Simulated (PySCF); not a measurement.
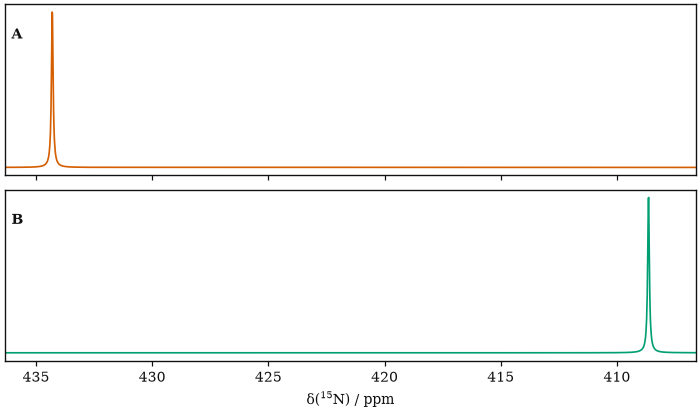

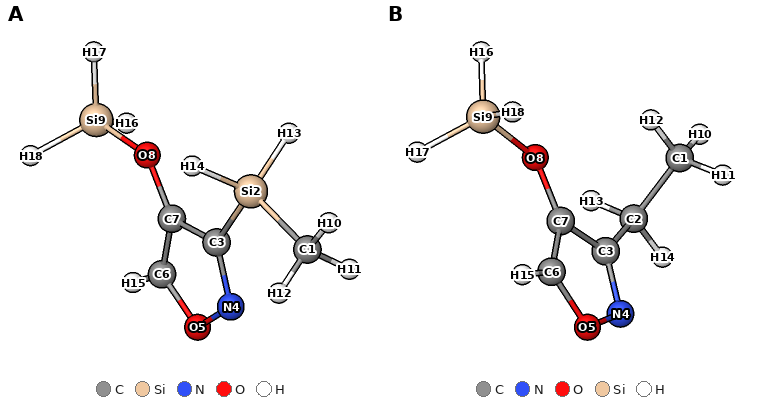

Related molecules: A is C₄H₉NO₂Si₂, SMILES C[SiH2]c1nocc1O[SiH3]; B is C₅H₉NO₂Si, SMILES CCc1nocc1O[SiH3]. GIAO ¹⁵N shifts against NH₃ (¹⁵N: a single molecule, while the usual scales start at liquid NH₃ or nitromethane; multiply bonded nitrogen can come out tens of ppm too deshielded), PBE0/pcSseg-1 in PySCF, at a GFN2-xTB geometry (no frequency check); fully decoupled, line heights follow the number of nuclei within a panel, widths are arbitrary (no quadrupolar broadening); values of one conformer, averaged over nuclei that symmetry, rotation about single bonds or inversion at nitrogen exchange, these motions taken as fast; other conformers aren't averaged in.

How does the ¹⁵N shift respond?

From A (434.3 ppm) to B (408.6 ppm) the nucleus is shielded by 25.7 ppm.

Limits of at least one run: the tight-binding geometry is rougher than a DFT one and adds to the error.

Cost: of two timed runs behind this (PBE0/pcSseg-1 NMR shielding; inputs of 18 atoms), the shorter took 73 s of wall time and the longer 77 s, on one thread of Arm Neoverse N1. The hosts were shared with other jobs, which can slow a run.
